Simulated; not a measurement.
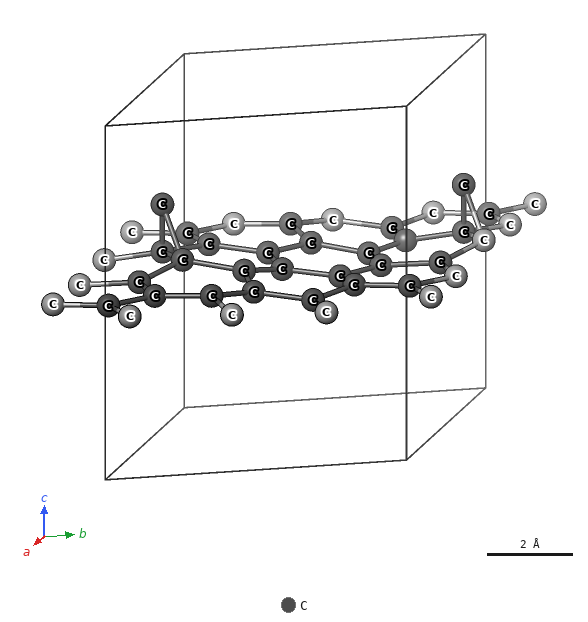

Figure 1. The input geometry (ball-and-stick view of the cell of the calculation, with the vacuum cut short, seen slightly off an axis; neighbours outside the cell are drawn fainter).

Molecular dynamics of C (part 1 of 2)

The run: molecular dynamics of C (slab, 19 atoms in the cell). Method and program: DFT PBEsol, scalar-relativistic, plane waves, PAW, spin-polarised.

It belongs to a series of runs on one base structure; here: dynamics from the last frame of the run before.

## Output
```
Warning: md: disabling space-group detection — thermal motion breaks the input geometry's symmetry, so no spatial operation reduces the k-mesh or symmetrises the density; time reversal is kept, so that k and −k are solved as one point where they differ and the mesh holds both, and exact exchange and, on two spinor components, a DFT+U term hold to it where the run has them: on two components no moment then forms, and a state that bears one, which a typed moment (crystal.atoms[].spin; refused beside efield: under a hybrid functional) reaches, can lie lower, under hf by electronvolts; crystal.symmetry.detect: false (a key that needs symmetry detection or time reversal refuses this as the deck is read) with time_reversal: false beside it drops time reversal too
Engine: dft, x86_64-unknown-linux-gnu
Pseudopotentials: kind: paw
Pseudopotential: C, paw, valence charge 4, recommended cutoff 420 eV (normal), C.paw
Functional definition: PBEsol
  exchange = pbesol_x
  correlation = pbesol_c
Crystal: 19 atoms, lattice volume = 521.377 Å³
Basis set: ecut = 420 eV, 10225 PW (Γ), exchange–correlation on 100×100×150 points (8 copies of the dense FFT grid, shifted against one another)
Bands: 58, of which v1, the nominal top of the filled ones, is band 38 counted from 1 (37 counted from 0)
Symmetry: 1 space group operations
k-points: 4
Non-local potential: C, projectors of the file, l = 0: 2, l = 1: 2, l = 2: 1
PAW form: soft (Blöchl's): semilocal exchange-correlation on the pseudo side does not see the compensation charge
PAW frozen core: C, regenerated for the run's functional, and the local potential with it (the file was generated under x = pbe(κ = 0.804, μ = 0.2195149727645171), c = pbe(β = 0.06672455060314922))
PAW one-centre angular grid: C, 110 points (default); XC on 64 Gauss nodes
Initial density: superposition of atomic densities (neutral atoms: chi_scale 0, normalization atom)
Starting moments: Σ|m| = 1 μB on 1 of 19 sites
Initial wavefunctions: pseudopotential atomic-orbital guess
Functional: x = pbesol(κ = 0.804, μ = 0.12345679012345678), c = pbesol(β = 0.046)
SCF iter   1: F=—  HF=-4688.157048 eV  |F-HF|=—  |Δ(HF+E_count)|=         —  Δρ=3.78e-2 (↑3.69e-2 ↓3.78e-2)  dr2=2.49e1  dr2_m=2.20e-1  M=0.009 μB ∫|m|=0.317 μB  β_m=0.30  ethr=3.10e-3  ⟨swp⟩=8.6  Hψ=2652  notcnv=0  defer=47
preconditioner: auto → Resta (q_TF=auto, 1.979 Å⁻¹)  ε∞=1.8  [insulator: Δε(μ)=0.440 eV  Ē_g=15.731 eV  σ=0.050 eV  W_gap=0.98  n_scr=72 (ndim 8)  ℏωp=14.2 eV  f_vac=0.600  D(μ)=0.22/eV (n_scr^D=0)  ε∞_Penn≈1.8  vacuum switching on, ρ_ref=1.8e-2 e/Å³]
spin=Collinear: Resta preconditioning applied to the charge; magnetization (m = ρ↑ − ρ↓) channel mixes plain (no charge-response kernel on spin).
SCF iter   2: F=—  HF=-4682.328447 eV  |F-HF|=—  |Δ(HF+E_count)|=    5.83e0  Δρ=2.47e-2 (↑2.34e-2 ↓2.47e-2)  dr2=9.96e0  dr2_m=1.01e-1  M=0.081 μB ∫|m|=0.300 μB  β_m=0.30  ethr=3.10e-3  ⟨swp⟩=2.0  Hψ=890  notcnv=0  defer=110
SCF iter   3: F=—  HF=-4678.586856 eV  |F-HF|=—  |Δ(HF+E_count)|=    3.74e0  Δρ=5.51e-3 (↑5.51e-3 ↓4.95e-3)  dr2=1.89e-1  dr2_m=5.26e-2  M=0.123 μB ∫|m|=0.257 μB  β_m=0.30  ethr=3.10e-3  ⟨swp⟩=3.6  Hψ=839  notcnv=0  defer=108
SCF iter   4: F=—  HF=-4678.590354 eV  |F-HF|=—  |Δ(HF+E_count)|=   3.50e-3  Δρ=3.51e-3 (↑3.51e-3 ↓3.46e-3)  dr2=5.40e-2  dr2_m=2.84e-2  M=0.135 μB ∫|m|=0.246 μB  β_m=0.30  ethr=2.49e-4  ⟨swp⟩=4.4  Hψ=803  notcnv=0  defer=104
SCF iter   5: F=—  HF=-4678.612308 eV  |F-HF|=—  |Δ(HF+E_count)|=   2.20e-2  Δρ=2.52e-3 (↑2.52e-3 ↓2.07e-3)  dr2=1.09e-2  dr2_m=2.06e-2  M=0.082 μB ∫|m|=0.200 μB  β_m=0.30  ethr=7.10e-5  ⟨swp⟩=2.6  Hψ=751  notcnv=0  defer=104
SCF iter   6: F=—  HF=-4678.624658 eV  |F-HF|=—  |Δ(HF+E_count)|=   1.23e-2  Δρ=1.66e-3 (↑1.62e-3 ↓1.66e-3)  dr2=1.19e-3  dr2_m=1.24e-2  M=0.072 μB ∫|m|=0.179 μB  β_m=0.30  ethr=1.44e-5  ⟨swp⟩=2.4  Hψ=616  notcnv=0  defer=104
SCF iter   7: F=—  HF=-4678.630609 eV  |F-HF|=—  |Δ(HF+E_count)|=   5.95e-3  Δρ=1.36e-3 (↑1.36e-3 ↓1.30e-3)  dr2=4.73e-4  dr2_m=8.33e-3  M=0.055 μB ∫|m|=0.156 μB  β_m=0.30  ethr=1.57e-6  ⟨swp⟩=2.0  Hψ=667  notcnv=0  defer=104
SCF iter   8: F=—  HF=-4678.634255 eV  |F-HF|=—  |Δ(HF+E_count)|=   3.65e-3  Δρ=1.07e-3 (↑1.07e-3 ↓1.06e-3)  dr2=1.21e-4  dr2_m=5.38e-3  M=0.046 μB ∫|m|=0.138 μB  β_m=0.30  ethr=6.22e-7  ⟨swp⟩=2.4  Hψ=672  notcnv=0  defer=104
Mixer restart at iter 8: flushing history
spin-set hold released at iteration 8 (site moments contracting): the magnetisation degrees of freedom join the quasi-Newton model from the next iteration; the mixer history was flushed
SCF iter   9: F=—  HF=-4678.636594 eV  |F-HF|=—  |Δ(HF+E_count)|=   2.34e-3  Δρ=8.85e-4 (↑8.85e-4 ↓8.56e-4)  dr2=1.17e-4  dr2_m=3.58e-3  M=0.038 μB ∫|m|=0.122 μB  β_m=0.49  ethr=1.59e-7  ⟨swp⟩=2.9  Hψ=694  notcnv=0  defer=104
SCF iter  10: F=—  HF=-4678.641152 eV  |F-HF|=—  |Δ(HF+E_count)|=   4.56e-3  Δρ=3.07e-4 (↑2.04e-4 ↓3.07e-4)  dr2=1.88e-4  dr2_m=3.05e-4  M=0.017 μB ∫|m|=0.066 μB  β_m=0.62  ethr=1.54e-7  ⟨swp⟩=3.4  Hψ=939  notcnv=0  defer=104
SCF iter  11: F=—  HF=-4678.641680 eV  |F-HF|=—  |Δ(HF+E_count)|=   5.28e-4  Δρ=1.62e-4 (↑1.62e-4 ↓1.16e-4)  dr2=1.26e-4  dr2_m=8.38e-5  M=0.008 μB ∫|m|=0.044 μB  β_m=0.69  ethr=1.54e-7  ⟨swp⟩=2.5  Hψ=804  notcnv=0  defer=104
SCF iter  12: F=—  HF=-4678.641828 eV  |F-HF|=—  |Δ(HF+E_count)|=   1.48e-4  Δρ=8.25e-5 (↑8.25e-5 ↓7.75e-5)  dr2=1.10e-5  dr2_m=2.90e-5  M=0.006 μB ∫|m|=0.033 μB  β_m=0.84  ethr=1.54e-7  ⟨swp⟩=2.0  Hψ=671  notcnv=0  defer=104
SCF iter  13: F=—  HF=-4678.641707 eV  |F-HF|=—  |Δ(HF+E_count)|=   1.21e-4  Δρ=4.63e-5 (↑4.46e-5 ↓4.63e-5)  dr2=2.47e-5  dr2_m=6.73e-6  M=0.002 μB ∫|m|=0.021 μB  β_m=0.76  ethr=1.44e-8  ⟨swp⟩=3.0  Hψ=961  notcnv=0  defer=104
SCF iter  14: F=—  HF=-4678.641720 eV  |F-HF|=—  |Δ(HF+E_count)|=   1.34e-5  Δρ=2.86e-5 (↑2.86e-5 ↓2.41e-5)  dr2=1.66e-6  dr2_m=3.17e-6  M=0.001 μB ∫|m|=0.015 μB  β_m=0.88  ethr=1.44e-8  ⟨swp⟩=3.2  Hψ=852  notcnv=0  defer=104
SCF iter  15: F=—  HF=-4678.641728 eV  |F-HF|=—  |Δ(HF+E_count)|=   8.17e-6  Δρ=2.39e-5 (↑1.65e-5 ↓2.39e-5)  dr2=2.96e-6  dr2_m=1.65e-6  M=0.000 μB ∫|m|=0.011 μB  β_m=0.94  ethr=2.18e-9  ⟨swp⟩=3.4  Hψ=851  notcnv=0  defer=104
SCF iter  16: F=—  HF=-4678.641734 eV  |F-HF|=—  |Δ(HF+E_count)|=   5.69e-6  Δρ=1.36e-5 (↑1.36e-5 ↓1.16e-5)  dr2=1.14e-6  dr2_m=6.42e-7  M=0.000 μB ∫|m|=0.006 μB  β_m=0.97  ethr=2.18e-9  ⟨swp⟩=3.2  Hψ=891  notcnv=0  defer=104
SCF iter  17: F=—  HF=-4678.641736 eV  |F-HF|=—  |Δ(HF+E_count)|=   2.39e-6  Δρ=8.47e-6 (↑8.31e-6 ↓8.47e-6)  dr2=1.25e-6  dr2_m=2.17e-7  M=0.000 μB ∫|m|=0.003 μB  β_m=0.88  ethr=1.49e-9  ⟨swp⟩=3.4  Hψ=799  notcnv=0  defer=104
SCF iter  18: F=—  HF=-4678.641737 eV  |F-HF|=—  |Δ(HF+E_count)|=   6.54e-7  Δρ=5.09e-6 (↑5.09e-6 ↓4.88e-6)  dr2=5.18e-7  dr2_m=5.90e-8  M=0.000 μB ∫|m|=0.001 μB  β_m=0.76  ethr=1.49e-9  ⟨swp⟩=2.6  Hψ=675  notcnv=0  defer=104
iter 19 did not close the SCF: its close was put off for a magnetic moment that had not settled (scf_convergence_deferred on its scf_iter line)
SCF iter  19: F=-4678.641737 eV  HF=-4678.641737 eV  |F-HF|=5.04e-8  |Δ(HF+E_count)|=   6.60e-8  Δρ=2.93e-6 (↑2.74e-6 ↓2.93e-6)  dr2=9.35e-8  dr2_m=2.83e-8  M=0.000 μB ∫|m|=0.001 μB  β_m=0.74  ethr=1.32e-10  ⟨swp⟩=3.0  Hψ=1700  notcnv=0
iter 20 did not close the SCF: its close was put off for a magnetic moment that had not settled (scf_convergence_deferred on its scf_iter line)
SCF iter  20: F=-4678.641737 eV  HF=-4678.641737 eV  |F-HF|=5.30e-8  |Δ(HF+E_count)|=   6.60e-8  Δρ=1.76e-6 (↑1.61e-6 ↓1.76e-6)  dr2=6.82e-8  dr2_m=7.60e-9  M=0.000 μB ∫|m|=0.000 μB  β_m=0.61  ethr=1.23e-10  ⟨swp⟩=2.4  Hψ=1446  notcnv=0
iter 21 did not close the SCF: its close was put off for a magnetic moment that had not settled (scf_convergence_deferred on its scf_iter line)
SCF iter  21: F=-4678.641737 eV  HF=-4678.641737 eV  |F-HF|=2.89e-10  |Δ(HF+E_count)|=  3.08e-10  Δρ=1.10e-6 (↑1.10e-6 ↓9.41e-7)  dr2=6.02e-9  dr2_m=4.31e-9  M=0.000 μB ∫|m|=0.000 μB  β_m=0.68  ethr=8.97e-11  ⟨swp⟩=2.2  Hψ=1344  notcnv=0
iter 22 did not close the SCF: its close was put off for a magnetic moment that had not settled (scf_convergence_deferred on its scf_iter line)
SCF iter  22: F=-4678.641737 eV  HF=-4678.641737 eV  |F-HF|=3.56e-10  |Δ(HF+E_count)|=   6.35e-9  Δρ=7.04e-7 (↑6.06e-7 ↓7.04e-7)  dr2=2.02e-9  dr2_m=1.80e-9  M=0.000 μB ∫|m|=0.000 μB  β_m=0.74  ethr=7.93e-12  ⟨swp⟩=1.0  Hψ=1174  notcnv=0
iter 23 did not close the SCF: its close was put off for a magnetic moment that had not settled (scf_convergence_deferred on its scf_iter line)
SCF iter  23: F=-4678.641737 eV  HF=-4678.641737 eV  |F-HF|=5.82e-10  |Δ(HF+E_count)|=   2.61e-9  Δρ=4.21e-7 (↑4.08e-7 ↓4.21e-7)  dr2=3.82e-10  dr2_m=7.53e-10  M=0.000 μB ∫|m|=0.000 μB  β_m=0.87  ethr=2.66e-12  ⟨swp⟩=1.0  Hψ=1169  notcnv=0
iter 24 did not close the SCF: its close was put off for a magnetic moment that had not settled (scf_convergence_deferred on its scf_iter line)
SCF iter  24: F=-4678.641737 eV  HF=-4678.641737 eV  |F-HF|=1.89e-10  |Δ(HF+E_count)|=   1.52e-9  Δρ=2.72e-7 (↑2.72e-7 ↓2.42e-7)  dr2=5.44e-10  dr2_m=2.56e-10  M=0.000 μB ∫|m|=0.000 μB  β_m=0.90  ethr=1.00e-12  ⟨swp⟩=1.0  Hψ=1170  notcnv=0
iter 25 did not close the SCF: its close was put off for a magnetic moment that had not settled (scf_convergence_deferred on its scf_iter line)
SCF iter  25: F=-4678.641737 eV  HF=-4678.641737 eV  |F-HF|=1.79e-10  |Δ(HF+E_count)|=  5.39e-10  Δρ=1.65e-7 (↑1.65e-7 ↓1.45e-7)  dr2=3.12e-10  dr2_m=8.30e-11  M=0.000 μB ∫|m|=0.000 μB  β_m=0.85  ethr=1.00e-12  ⟨swp⟩=1.0  Hψ=1166  notcnv=0
SCF iter  26: F=-4678.641737 eV  HF=-4678.641737 eV  |F-HF|=2.27e-11  |Δ(HF+E_count)|=  8.55e-11  Δρ=1.19e-7 (↑9.36e-8 ↓1.19e-7)  dr2=8.47e-11  dr2_m=4.38e-11  M=0.000 μB ∫|m|=0.000 μB  ethr=1.00e-12  ⟨swp⟩=1.0  Hψ=1045  notcnv=0
WARN: the starting moments were not kept: the SCF closed with an absolute magnetisation of 4.1e-5 μB, where they sum to 1 μB in size (1 site). That is at most 0.1 of that sum. Measured as dr2_m measures the in/out step, that magnetisation stands 4.2e-10 eV from none, at or under the dr2_threshold of 1.0e-7 eV: it is no larger than a step whose dr2_m would equal this threshold. The system may hold no moment; this SCF shows only that its start led to no more than that. To try another start: raise the starting moments (crystal.atoms[].spin, magnetization.per_species, magnetization.initial_magnetization, or on a non-collinear deck that types none of these the spinor_matrix: blocks that start its atoms; where the total moment is fixed, keep their sum and leave initial_magnetization as it is; typed ones take the place of any that the run laid by itself, positive ones on a crystal's lanthanoids without a Hubbard term where scf.initial_density.shell_occupations: [] is typed) or, if the notice of its spin-set hold's release reads "site moments contracting" or "site moments show no strong build", lengthen the hold (scf.mixing.spin_hold: { on: { confirm: 4 } }). Each may lead to a state that holds a moment. A second SCF, from the converged charge density, with the starting moments and any scf.initial_density.shell_occupations laid on it anew, would have followed, and was not run: the deck does not ask for one (magnetization.retry_lost_moments is false, the default). To let it run, set magnetization.retry_lost_moments: true and run the deck again, where that key's refused combinations let it; where memory then withholds it, that run's warning says so.
SCF 1 converged in 26 iterations: F = -4678.641737 eV  dr2 = 8.47e-11
[...]
  greatest PAW one-centre occupation: 0.735 electrons in one spin orbital (limit 2), on the C atom at site 18 (counted from 0), in its partial waves of l = 0
md step     0: t =     0.00 fs  T =  1800.0 K  F+E_penalty+E_count = -4678.64173726 eV  E_kin = 4.188024 eV  conserved = -4674.45371330 eV  (26 SCF iters)
Initial density: handed on by an earlier stage of this run
Starting moments: Σ|m| = 1 μB on 1 of 19 sites; this step starts from the density that it was given
Initial wavefunctions: those handed on with the density
preconditioner: auto → Resta (q_TF=auto, 1.979 Å⁻¹)  ε∞=2.0  [insulator: Δε(μ)=0.370 eV  Ē_g=14.248 eV  σ=0.050 eV  W_gap=0.95  n_scr=72 (ndim 8)  ℏωp=14.2 eV  f_vac=0.636  D(μ)=0.70/eV (n_scr^D=0)  ε∞_Penn≈2.0  vacuum switching on, ρ_ref=1.5e-2 e/Å³]
spin=Collinear: Resta preconditioning applied to the charge; magnetization (m = ρ↑ − ρ↓) channel mixes plain (no charge-response kernel on spin).
the starting moments were not kept: the SCF closed with an absolute magnetisation of 4.4e-5 μB, where they sum to 1 μB in size (1 site). That is at most 0.1 of that sum. Measured as dr2_m measures the in/out step, that magnetisation stands 1.2e-10 eV from none, at or under the dr2_threshold of 1.0e-7 eV: it is no larger than a step whose dr2_m would equal this threshold.
  greatest PAW one-centre occupation: 0.734 electrons in one spin orbital (limit 2), on the C atom at site 18 (counted from 0), in its partial waves of l = 0
md step     1: t =     1.00 fs  T =  1725.4 K  F+E_penalty+E_count = -4678.46604763 eV  E_kin = 4.014523 eV  conserved = -4674.45152513 eV  (16 SCF iters)
[... from here on the SCF iterations and repeated set-up lines of each step are left out, up to the last step ...]
md step     2: t =     2.00 fs  T =  1595.8 K  F+E_penalty+E_count = -4678.16075929 eV  E_kin = 3.712852 eV  conserved = -4674.44790716 eV  (16 SCF iters)
md step     3: t =     3.00 fs  T =  1435.8 K  F+E_penalty+E_count = -4677.78406242 eV  E_kin = 3.340652 eV  conserved = -4674.44341082 eV  (17 SCF iters)
md step     4: t =     4.00 fs  T =  1275.4 K  F+E_penalty+E_count = -4677.40630822 eV  E_kin = 2.967425 eV  conserved = -4674.43888324 eV  (17 SCF iters)
md step     5: t =     5.00 fs  T =  1141.7 K  F+E_penalty+E_count = -4677.09330184 eV  E_kin = 2.656425 eV  conserved = -4674.43687710 eV  (18 SCF iters)
md step     6: t =     6.00 fs  T =  1050.3 K  F+E_penalty+E_count = -4676.88028359 eV  E_kin = 2.443817 eV  conserved = -4674.43646706 eV  (20 SCF iters)
md step     7: t =     7.00 fs  T =  1006.1 K  F+E_penalty+E_count = -4676.77737265 eV  E_kin = 2.340939 eV  conserved = -4674.43643395 eV  (20 SCF iters)
md step     8: t =     8.00 fs  T =  1008.2 K  F+E_penalty+E_count = -4676.78302205 eV  E_kin = 2.345700 eV  conserved = -4674.43732163 eV  (23 SCF iters)
md step     9: t =     9.00 fs  T =  1049.1 K  F+E_penalty+E_count = -4676.88012486 eV  E_kin = 2.440858 eV  conserved = -4674.43926685 eV  (19 SCF iters)
md step    10: t =    10.00 fs  T =  1114.9 K  F+E_penalty+E_count = -4677.03551812 eV  E_kin = 2.593900 eV  conserved = -4674.44161837 eV  (17 SCF iters)
md step    11: t =    11.00 fs  T =  1189.0 K  F+E_penalty+E_count = -4677.20989169 eV  E_kin = 2.766318 eV  conserved = -4674.44357385 eV  (22 SCF iters)
md step    12: t =    12.00 fs  T =  1257.3 K  F+E_penalty+E_count = -4677.37002362 eV  E_kin = 2.925237 eV  conserved = -4674.44478709 eV  (23 SCF iters)
md step    13: t =    13.00 fs  T =  1310.5 K  F+E_penalty+E_count = -4677.49460902 eV  E_kin = 3.049171 eV  conserved = -4674.44543775 eV  (24 SCF iters)
md step    14: t =    14.00 fs  T =  1343.8 K  F+E_penalty+E_count = -4677.57238863 eV  E_kin = 3.126566 eV  conserved = -4674.44582266 eV  (23 SCF iters)
md step    15: t =    15.00 fs  T =  1354.8 K  F+E_penalty+E_count = -4677.59819812 eV  E_kin = 3.152294 eV  conserved = -4674.44590384 eV  (23 SCF iters)
md step    16: t =    16.00 fs  T =  1344.4 K  F+E_penalty+E_count = -4677.57333546 eV  E_kin = 3.128104 eV  conserved = -4674.44523161 eV  (25 SCF iters)
md step    17: t =    17.00 fs  T =  1318.4 K  F+E_penalty+E_count = -4677.51105200 eV  E_kin = 3.067495 eV  conserved = -4674.44355704 eV  (22 SCF iters)
md step    18: t =    18.00 fs  T =  1288.2 K  F+E_penalty+E_count = -4677.43886368 eV  E_kin = 2.997334 eV  conserved = -4674.44153014 eV  (17 SCF iters)
md step    19: t =    19.00 fs  T =  1268.4 K  F+E_penalty+E_count = -4677.39085864 eV  E_kin = 2.951119 eV  conserved = -4674.43973986 eV  (16 SCF iters)
md step    20: t =    20.00 fs  T =  1270.2 K  F+E_penalty+E_count = -4677.39489510 eV  E_kin = 2.955342 eV  conserved = -4674.43955312 eV  (19 SCF iters)
md step    21: t =    21.00 fs  T =  1294.6 K  F+E_penalty+E_count = -4677.45374435 eV  E_kin = 3.012152 eV  conserved = -4674.44159264 eV  (19 SCF iters)
md step    22: t =    22.00 fs  T =  1329.1 K  F+E_penalty+E_count = -4677.53719546 eV  E_kin = 3.092335 eV  conserved = -4674.44486048 eV  (20 SCF iters)
md step    23: t =    23.00 fs  T =  1353.7 K  F+E_penalty+E_count = -4677.59707495 eV  E_kin = 3.149668 eV  conserved = -4674.44740714 eV  (23 SCF iters)
md step    24: t =    24.00 fs  T =  1353.2 K  F+E_penalty+E_count = -4677.59614450 eV  E_kin = 3.148560 eV  conserved = -4674.44758484 eV  (21 SCF iters)
md step    25: t =    25.00 fs  T =  1327.0 K  F+E_penalty+E_count = -4677.53259228 eV  E_kin = 3.087577 eV  conserved = -4674.44501526 eV  (24 SCF iters)
md step    26: t =    26.00 fs  T =  1291.4 K  F+E_penalty+E_count = -4677.44551489 eV  E_kin = 3.004659 eV  conserved = -4674.44085637 eV  (20 SCF iters)
```

Run time: the PBEsol dynamics run behind this (19 atoms in its input) took 22 min of wall time on one thread of Intel Xeon 6975P-C (Granite Rapids), with a peak memory of 0.86 GiB. Command: `dft run input.yaml --threads 1 --pin off --max-ram 3072MiB --backend cpu --events-out ev --progress --plain --runs-dir out`. The host was shared, so the time is rough. The program was a development build.
